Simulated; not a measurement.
**HfC: single-point calculation**

The run: single-point calculation of HfC (Fm-3m, 2 atoms in the cell). Method and program: DFT, PBE, plane waves, PAW, Ueff = 3 eV on Hf d, no spin polarisation.

The structure was built on a prototype by a generator; it need not be a known phase.

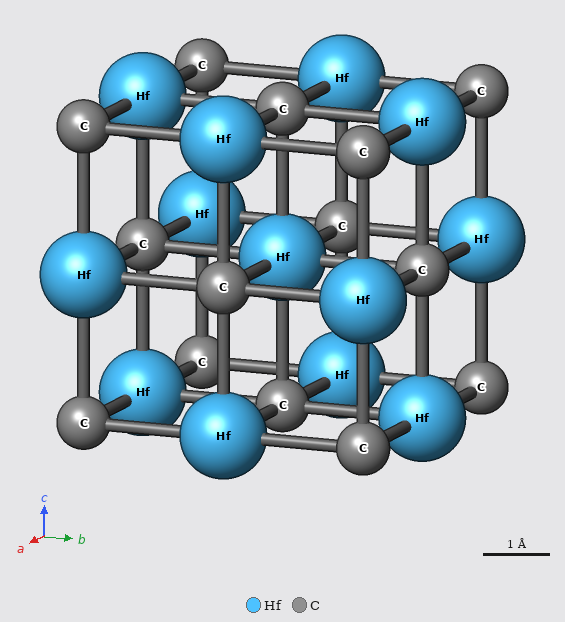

Fig. 1: The structure as given in the input (ball-and-stick view of the cell 4 times as large as that of the calculation, set on its symmetry axes, seen slightly off an axis). Near neighbours in the crystal (not all of them lie inside the picture): Hf has 6 C at 2.33 Å; C has 6 Hf at 2.33 Å.

Input file
```yaml
crystal:
  lattice:
    - [3.2891025626, 0.0, 0.0]
    - [-1.6445512813, 2.8484463749, 0.0]
    - [1.6445512813, 0.949482125, 2.6855409967]
  atoms:
    - { symbol: Hf, position: [0.0, 0.5, 0.5] }
    - { symbol: C, position: [0.0, 0.0, 0.0] }
  symmetry: { detect: false }
basis:
  ecutwfc: 420
kpoints:
  mp_grid: { grid: [12, 12, 13] }
hamiltonian:
  xc: pbe
  hubbard: { sites: [{ species: Hf, l: d, u_eff: 3.0 }], double_counting: fll }
scf:
  occupations: { method: gaussian, width: 0.1 }
output:
  forces: true
  eigenvalues: true
  stress: true
```

Launch command:
```bash
dft run input.yaml --threads 2 --pin off --max-ram 5632MiB --backend cpu --events-out ev --progress --plain --runs-dir out
```

What the program printed
```
Hf: projections on atomic orbitals take those of the free atom [Kr 4d10] 4f14 5s2 5p6 5d2 6s2, of charge +0.00 (hamiltonian.pseudopotentials.projection_atoms); the dataset's partial waves leave at most 4.9e-5 of an orbital's norm unspanned inside its sphere
C: projections on atomic orbitals take those of the free atom [He] 2s2 2p2, of charge +0.00 (hamiltonian.pseudopotentials.projection_atoms); the dataset's partial waves leave at most 3.7e-9 of an orbital's norm unspanned inside its sphere
Engine: dft, aarch64-unknown-linux-gnu
Pseudopotentials: kind: paw
Pseudopotential: Hf, paw, valence charge 26, recommended cutoff 420 eV (normal), Hf.paw
Pseudopotential: C, paw, valence charge 4, recommended cutoff 420 eV (normal), C.paw
Functional definition: PBE
  parameter kappa = 0.804
  parameter beta = 0.06672455060314922
  exchange = pbe_x(kappa = kappa, mu = beta*pi^2/3)
  correlation = pbe_c(beta = beta)
Crystal: 2 atoms, lattice volume = 25.160 Å³
Basis set: ecut = 420 eV, 531 PW (Γ), exchange–correlation on 48×48×48 points (8 copies of the dense FFT grid, shifted against one another)
Bands: 19, of which v1, the nominal top of the filled ones, is band 15 counted from 1 (14 counted from 0)
Symmetry: 1 space group operations
k-points: 938 of 1872 (time reversal used)
Non-local potential: Hf, projectors of the file, l = 0: 3, l = 1: 2, l = 2: 2, l = 3: 3
Non-local potential: C, projectors of the file, l = 0: 2, l = 1: 2, l = 2: 1
PAW form: soft (Blöchl's): semilocal exchange-correlation on the pseudo side does not see the compensation charge
PAW one-centre angular grid: Hf, 590 points (default); XC on 64 Gauss nodes
PAW one-centre angular grid: C, 110 points (default); XC on 64 Gauss nodes
Initial density: superposition of atomic densities (chi_scale 0.1, normalization cell, long waves kept (reshape's long-wave potential 0.00 eV rms))
Initial wavefunctions: pseudopotential atomic-orbital guess
Functional: x = pbe(κ = 0.804, μ = 0.2195149727645171), c = pbe(β = 0.06672455060314922)
SCF iter   1: F=—  HF=-15972.185756 eV  |F-HF|=—  |Δ(HF+E_count)|=         —  Δρ=1.17e-1  dr2=4.93e0  ethr=3.10e-3  ⟨swp⟩=4.6  Hψ=72111  notcnv=0
preconditioner: auto → Kerker (q_TF=auto, 2.809 Å⁻¹)  [metal: Δε(μ)=0.022 eV  Ē_g=18.317 eV  σ=0.100 eV  W_gap=0.12  n_scr=14 (ndim 8)  ℏωp=39.2 eV  f_vac=0.000  D(μ)=0.16/eV (n_scr^D=0)]
SCF iter   2: F=—  HF=-15971.223170 eV  |F-HF|=—  |Δ(HF+E_count)|=   9.63e-1  Δρ=4.27e-2  dr2=5.50e-1  ethr=3.10e-3  ⟨swp⟩=2.0  Hψ=32756  notcnv=0
SCF iter   3: F=—  HF=-15971.174936 eV  |F-HF|=—  |Δ(HF+E_count)|=   4.82e-2  Δρ=1.77e-2  dr2=4.40e-2  ethr=1.83e-3  ⟨swp⟩=2.0  Hψ=37136  notcnv=0  defer=1
SCF iter   4: F=—  HF=-15971.174818 eV  |F-HF|=—  |Δ(HF+E_count)|=   1.17e-4  Δρ=1.05e-2  dr2=1.31e-2  ethr=1.47e-4  ⟨swp⟩=2.0  Hψ=35897  notcnv=0  defer=1
SCF iter   5: F=—  HF=-15971.176868 eV  |F-HF|=—  |Δ(HF+E_count)|=   2.05e-3  Δρ=4.33e-3  dr2=2.31e-3  ethr=4.36e-5  ⟨swp⟩=2.0  Hψ=24658  notcnv=0  defer=1
SCF iter   6: F=—  HF=-15971.177400 eV  |F-HF|=—  |Δ(HF+E_count)|=   5.32e-4  Δρ=9.74e-4  dr2=1.27e-4  ethr=7.68e-6  ⟨swp⟩=2.0  Hψ=28139  notcnv=0  defer=1
SCF iter   7: F=—  HF=-15971.177412 eV  |F-HF|=—  |Δ(HF+E_count)|=   1.25e-5  Δρ=1.60e-4  dr2=6.33e-6  ethr=4.22e-7  ⟨swp⟩=2.1  Hψ=25383  notcnv=0  defer=1
SCF iter   8: F=—  HF=-15971.177415 eV  |F-HF|=—  |Δ(HF+E_count)|=   2.67e-6  Δρ=2.18e-5  dr2=8.35e-8  ethr=3.33e-10  ⟨swp⟩=5.0  Hψ=96802  notcnv=0
SCF iter   9: F=-15971.177415 eV  HF=-15971.177415 eV  |F-HF|=1.21e-8  |Δ(HF+E_count)|=   2.64e-8  Δρ=7.20e-6  dr2=1.51e-8  ethr=2.78e-10  ⟨swp⟩=4.6  Hψ=64502  notcnv=0
SCF 1 converged in 9 iterations: F = -15971.177415 eV  dr2 = 1.51e-8
  greatest PAW one-centre occupation: 0.999 electrons in one spin orbital (limit 2), on the Hf atom at site 0 (counted from 0), in its partial waves of l = 0
```

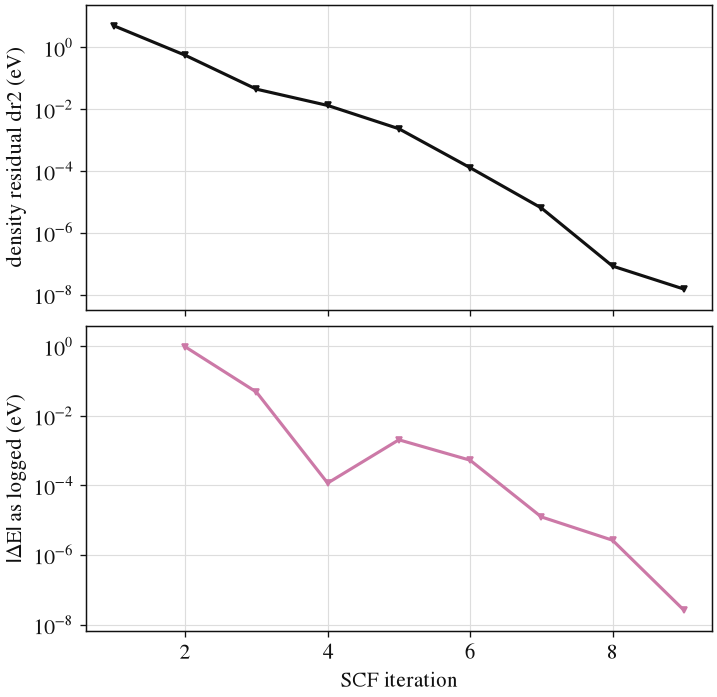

Fig. 2: Convergence of the self-consistent field: density residual dr2 and size of the energy change against the SCF iteration. The residual falls at every step.

```
SCF converged after 9 iterations
Free energy (F): -15971.177415 eV
Harris-Foulkes:  -15971.177415 eV  (|F-HF|=1.21e-8)
Internal energy: -15971.176635 eV  (E = F + TS)
E sigma→0 (E₀):  -15971.177025 eV
Entropy (-TS):   -0.000780 eV (-0.390 meV/atom)
Fermi energy:    20.527698 eV
--- Per-component energies (eV) ---
  E_band       = 109.553635
  E_kinetic    = 511.633035
  E_local      = -4986.577518  (includes V_loc(G=0)·N_el)
  E_nonlocal   = -1216.755424
  E_hartree    = 2355.309538
  E_xc         = -349.146945
  E_vxc        = -327.187029  (∫ρ·V_xc dr)
  E_hubbard    = 2.908081  (on-site DFT+U / exact-exchange correction)
  E_vhub       = 1.735622  (the Hubbard potential's part of the band-sum identity)
  E_paw        = -7026.796868  (= ΣΔE_a)
  E_vpaw       = 1416.091612  (= ΣTr[D̂ρ^β])
  E_aug_tail   = 0.000006  (compensation charges beyond the density's cutoff)
  E_ewald      = -5261.750541
  E_smearing   = -0.000780  (= −TS)
  E_closure    = -0.000000  (closes the sum)
  Σ components = -15971.177415   (vs F -15971.177415, Δ=0.00e0)
--- Forces (eV/Å), atoms counted from 1 ---
  atom   1  Hf    -0.00000000     0.00000001     0.00000001
  atom   2  C      0.00000000    -0.00000000     0.00000000
  max |Σ_I F_I| component: 9.27e-9 eV/Å
--- Stress (GPa, compression-positive) ---
        4.954728      -0.016431      -0.015935
       -0.016431       4.973701      -0.009199
       -0.015936      -0.009199       4.981851
  P = ⅓ Tr σ = 4.9701 GPa (49.701 kbar)
--- Band table (eV; the first three rows and the last of 938) ---
  k-point 0: bands = ["-41.2397", "-9.6750", "-9.6745", "-9.6743", "7.9495", "8.8046", "8.8228", "8.8229", "8.8230", "8.8964", "8.8965", "8.8965", "21.4335", "21.4338", "21.4341", "22.2213", "22.2219", "22.2224", "23.8281"]
  k-point 1: bands = ["-41.2372", "-9.7144", "-9.6787", "-9.6783", "8.0928", "8.8069", "8.8262", "8.8263", "8.8283", "8.8934", "8.8934", "8.8966", "20.5775", "20.7914", "20.7920", "22.4672", "22.4676", "22.6979", "24.5273"]
  k-point 2: bands = ["-41.2290", "-9.8238", "-9.6893", "-9.6889", "8.4760", "8.8131", "8.8355", "8.8356", "8.8770", "8.8849", "8.8850", "8.8970", "19.2442", "19.8077", "19.8082", "22.9360", "22.9363", "23.1176", "25.9281"]
  k-point 937: bands = ["-41.1808", "-10.2516", "-9.9056", "-9.9002", "8.8426", "8.8430", "8.8439", "8.8615", "8.8731", "8.8766", "8.8768", "10.1288", "17.5902", "19.0092", "20.1963", "20.3280", "25.8146", "27.4769", "27.4834"]
Occupation matrices written to [file]
```

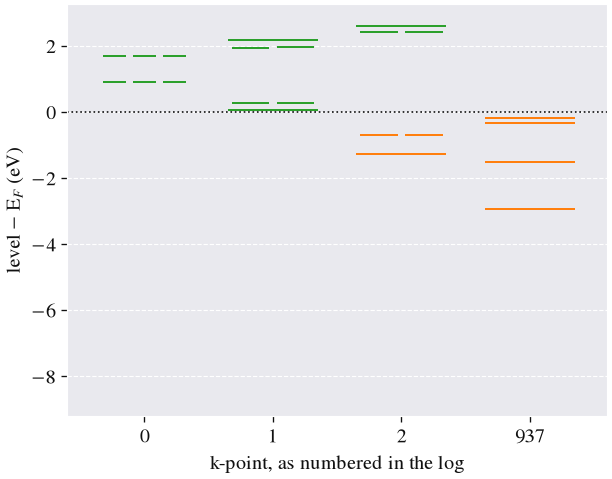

Fig. 3: Kohn–Sham levels near the Fermi level (dotted) at the few k-points that the log prints; levels within 0.02 eV of each other stand side by side. The system is metallic on the full mesh.

Summary

```json
{"quantity": "outcome", "value": "converged"}
{"quantity": "space group (tolerance 0.01 Å)", "value": "Fm-3m (225)"}
{"quantity": "electrons treated", "value": "30"}
{"quantity": "free energy", "value": "−15971.1774 eV"}
{"quantity": "Fermi energy", "value": "20.528 eV"}
{"quantity": "gap on the k-point mesh", "value": "none (metallic)"}
{"quantity": "pressure", "value": "4.97 GPa"}
{"quantity": "largest force (length of the vector)", "value": "under 0.001 eV/Å"}
{"quantity": "hardware", "value": "2 threads of Arm Neoverse V1, 24 GiB of memory available, shared host"}
{"quantity": "wall time", "value": "35 s (CPU time 69 s)"}
{"quantity": "peak memory", "value": "0.89 GiB"}
```

Remarks

Settings chosen away from the usual ones: hamiltonian.hubbard set to {"sites": [{"species": "Hf", "l": "d", "u_eff": 3.0}], "double_counting": "fll"}; crystal.symmetry set to {"detect": false}. Spin–orbit coupling is left out, which matters for Hf.
